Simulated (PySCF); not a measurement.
**Geometry relaxation of C₂H₃AlN (charge +3)**

C₂H₃AlN, charge +3, computed with PBE0-D3(BJ)/def2-TZVPD geometry optimisation, gas phase (PySCF 2.14.0).

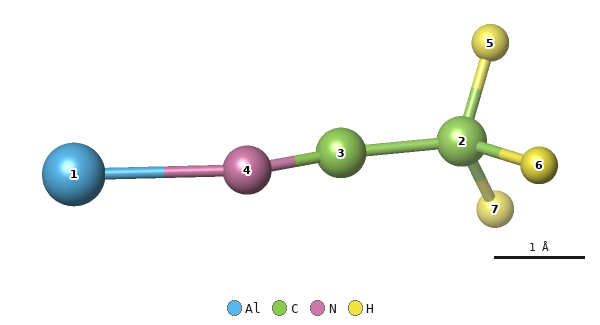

*The structure as given in the input (ball-and-stick view, seen at a tilt; atoms are numbered from 1 in the order of the input). Sticks mark near contacts.*

Bond lengths as drawn: Al–N 1.93 Å, C–C 1.37 Å, C–H 1.14 to 1.16 Å and C–N 1.14 Å.

## Key numbers

- outcome: converged
- total energy: −373.408101 hartree
- point group: C3v
- hardware: 1 CPU thread, shared host
- wall time: 84 s
- peak memory: 0.7 GiB

## Input
```
{"job": {"xc": "PBE0", "basis": "def2-TZVPD", "d3": "d3bj", "grid": 2, "kind": "geom", "shake": 0.01}, "charge": 3, "multiplicity": 1, "parts": [{"atoms": "0-0", "charge": 3, "multiplicity": 1}, {"atoms": "1-6", "charge": 0, "multiplicity": 1}]}
Al    -0.500311    -0.533470    -1.127591
C      3.673445     0.068241     0.093251
C      2.374706    -0.150984    -0.292934
N      1.362690    -0.548209    -0.627454
H      3.744183     0.412842     1.181759
H      4.491760    -0.744461     0.228620
H      4.286401     0.626067    -0.718233
```

The first line tells a small driver script what to run in PySCF; the rest is the geometry in Å.

Launched with:
```bash
OMP_NUM_THREADS=1 python <driver script> task.json out
```

## Log
```
step   0  E = -373.38265481  max force = 0.123754
step   1  E = -373.40068259  max force = 0.036235
step   2  E = -373.40454161  max force = 0.013956
step   3  E = -373.40641277  max force = 0.013211
step   4  E = -373.40692176  max force = 0.006854
step   5  E = -373.40740351  max force = 0.004756
step   6  E = -373.40779187  max force = 0.005548
step   7  E = -373.40800641  max force = 0.005046
step   8  E = -373.40808878  max force = 0.001759
step   9  E = -373.40810065  max force = 0.000347
optimisation converged
```

## Trajectory as extended XYZ (Å, eV, eV/Å), 10 frames, from step=0 to step=9
```
7
Properties=species:S:1:pos:R:3:forces:R:3 step=0 energy=-10160.25955
Al   -0.5003   -0.5335   -1.1276    1.8041   0.1041   0.4820
C     3.6734    0.0682    0.0932    1.8356   1.0892   0.3754
C     2.3747   -0.1510   -0.2929    4.1571   0.8076   1.1918
N     1.3627   -0.5482   -0.6274   -6.3637  -1.6576  -1.9149
H     3.7442    0.4128    1.1818   -0.1817   0.1138  -0.5021
H     4.4918   -0.7445    0.2286   -0.6181  -0.3160  -0.2125
H     4.2864    0.6261   -0.7182   -0.6332  -0.1412   0.5803
7
Properties=species:S:1:pos:R:3:forces:R:3 step=1 energy=-10160.75011
Al   -0.3903   -0.3522   -1.0715    0.9071  -0.2171   0.2036
C     3.6844    0.0519    0.0903    0.9421   0.1139   0.2416
C     2.4016   -0.2469   -0.3046    1.0522  -0.1132   0.2871
N     1.3337   -0.6128   -0.6431   -1.8633   0.0693  -0.4862
H     3.7171    0.4452    1.1464   -0.1604   0.1736  -0.2253
H     4.4458   -0.8038    0.2091   -0.5834  -0.1622  -0.1718
H     4.2406    0.6484   -0.6891   -0.2943   0.1355   0.1510
7
Properties=species:S:1:pos:R:3:forces:R:3 step=2 energy=-10160.85512
Al   -0.3384   -0.3709   -1.0608    0.1730  -0.1589   0.0179
C     3.6956    0.0562    0.0935    0.5695  -0.1139   0.1362
C     2.4133   -0.2426   -0.3006    0.5976  -0.2156   0.1520
N     1.3358   -0.6014   -0.6409   -0.7177   0.2131  -0.1658
H     3.7144    0.4688    1.1367   -0.0729   0.1797  -0.1322
H     4.3818   -0.8506    0.1872   -0.3958  -0.0647  -0.1133
H     4.2304    0.6704   -0.6777   -0.1538   0.1604   0.1051
7
Properties=species:S:1:pos:R:3:forces:R:3 step=3 energy=-10160.90604
Al   -0.2987   -0.4259   -1.0591   -0.4099  -0.1226  -0.1304
C     3.7236    0.0549    0.1013   -0.1049  -0.1397  -0.0297
C     2.4378   -0.2273   -0.2904   -0.4744  -0.2047  -0.1541
N     1.3427   -0.5614   -0.6348    0.6793   0.3974   0.2381
H     3.7286    0.5084    1.1209    0.0591   0.0458   0.0522
H     4.2705   -0.9245    0.1497    0.1709  -0.0324   0.0399
H     4.2283    0.7058   -0.6502    0.0798   0.0561  -0.0160
7
Properties=species:S:1:pos:R:3:forces:R:3 step=4 energy=-10160.91989
Al   -0.3204   -0.4443   -1.0677    0.0328  -0.1146  -0.0101
C     3.7251    0.0504    0.1015   -0.0333  -0.1162  -0.0174
C     2.4325   -0.2158   -0.2900   -0.2771  -0.2034  -0.1005
N     1.3369   -0.5418   -0.6341    0.1908   0.3524   0.1019
H     3.7397    0.5061    1.1219    0.0203   0.0205   0.0124
H     4.2815   -0.9275    0.1523    0.0448   0.0405   0.0140
H     4.2376    0.7028   -0.6464    0.0217   0.0208  -0.0002
7
Properties=species:S:1:pos:R:3:forces:R:3 step=5 energy=-10160.93300
Al   -0.3306   -0.4870   -1.0770    0.1437  -0.0653   0.0270
C     3.7291    0.0395    0.1020   -0.0508  -0.0055  -0.0141
C     2.4254   -0.1925   -0.2877    0.0796  -0.2065  -0.0076
N     1.3255   -0.4913   -0.6313   -0.1049   0.2446   0.0102
H     3.7576    0.5047    1.1192   -0.0143  -0.0161  -0.0107
H     4.2769   -0.9424    0.1490   -0.0340   0.0697  -0.0040
H     4.2490    0.6990   -0.6369   -0.0194  -0.0208  -0.0008
7
Properties=species:S:1:pos:R:3:forces:R:3 step=6 energy=-10160.94357
Al   -0.3274   -0.5361   -1.0837    0.1074  -0.0198   0.0248
C     3.7333    0.0262    0.1023   -0.0829   0.1296  -0.0035
C     2.4229   -0.1737   -0.2841    0.2853  -0.1758   0.0482
N     1.3138   -0.4255   -0.6257   -0.2500   0.1254  -0.0441
H     3.7711    0.5033    1.1139   -0.0243  -0.0400  -0.0027
H     4.2647   -0.9589    0.1430   -0.0173   0.0208  -0.0045
H     4.2543    0.6947   -0.6282   -0.0182  -0.0402  -0.0181
7
Properties=species:S:1:pos:R:3:forces:R:3 step=7 energy=-10160.94940
Al   -0.3175   -0.5694   -1.0864   -0.0292  -0.0118  -0.0099
C     3.7349    0.0181    0.1020   -0.0701   0.1611   0.0038
C     2.4243   -0.1704   -0.2820    0.2595  -0.0978   0.0482
N     1.3053   -0.3750   -0.6199   -0.1643   0.0555  -0.0308
H     3.7729    0.5014    1.1102   -0.0149  -0.0432   0.0126
H     4.2610   -0.9662    0.1401    0.0205  -0.0240   0.0022
H     4.2520    0.6914   -0.6265   -0.0014  -0.0398  -0.0260
7
Properties=species:S:1:pos:R:3:forces:R:3 step=8 energy=-10160.95165
Al   -0.3145   -0.5815   -1.0879   -0.0336  -0.0060  -0.0097
C     3.7351    0.0162    0.1017   -0.0043   0.0845   0.0098
C     2.4268   -0.1751   -0.2816    0.0905  -0.0217   0.0143
N     1.3007   -0.3494   -0.6159   -0.0725   0.0079  -0.0147
H     3.7689    0.4974    1.1107   -0.0043  -0.0218   0.0108
H     4.2668   -0.9652    0.1410    0.0194  -0.0245   0.0035
H     4.2491    0.6875   -0.6305    0.0048  -0.0184  -0.0140
7
Properties=species:S:1:pos:R:3:forces:R:3 step=9 energy=-10160.95197
Al   -0.3161   -0.5813   -1.0885    0.0037  -0.0011   0.0011
C     3.7351    0.0176    0.1017    0.0178   0.0136   0.0057
C     2.4276   -0.1778   -0.2823   -0.0007   0.0005  -0.0035
N     1.2994   -0.3461   -0.6153   -0.0171  -0.0012  -0.0030
H     3.7667    0.4948    1.1126   -0.0021  -0.0042   0.0001
H     4.2708   -0.9630    0.1424   -0.0012  -0.0038  -0.0001
H     4.2493    0.6857   -0.6332   -0.0003  -0.0039  -0.0003
```

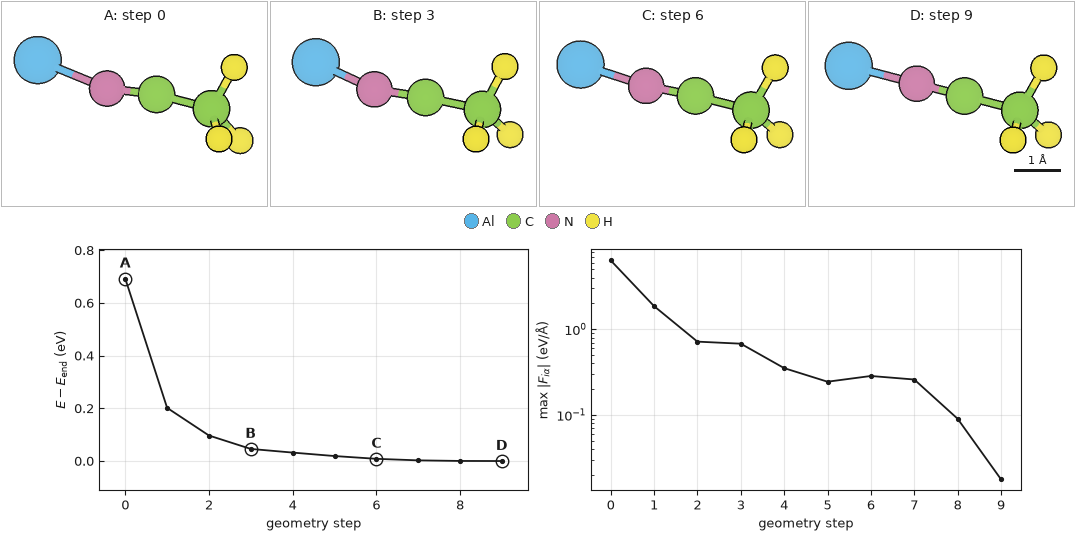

*Frames of the relaxation (ball-and-stick view, seen at a tilt) above the curves, on which the letters mark them (steps are counted from 0).*

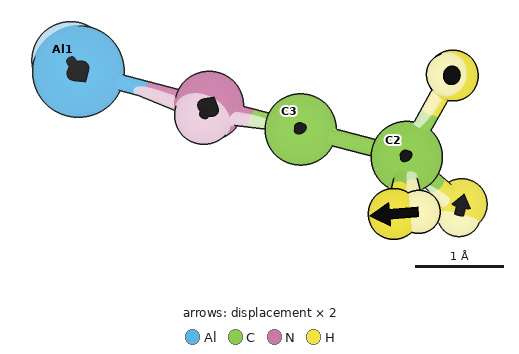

*Start (faint) and end (solid) with the displacements as black arrows, magnified 2 times (ball-and-stick view, seen at a tilt). The two geometries are laid on each other by the best rigid fit.*

Over 9 geometry steps the energy falls by 0.692 eV. Largest force component: 6.4 eV/Å at the start, 0.018 eV/Å at the end. The atom that moves furthest after the best rigid fit is H6 (0.29 Å). Largest moves by element: H 0.29 Å, Al 0.23 Å, N 0.18 Å, C 0.07 Å. Among the contacts that change: Al1–N4 1.929 → 1.700 Å, C3–N4 1.137 → 1.188 Å, C2–H6 1.161 → 1.118 Å, C2–H5 1.144 → 1.118 Å. Among the angles that change: Al1–N4–C3 158.9° → 179.8°, C3–C2–H6 126.0° → 109.9°, H5–C2–H6 93.2° → 109.1°. (Atoms are counted from 1 in the order of the input.)

Hardware: one thread of Arm Neoverse V1. The machine was shared with other jobs.
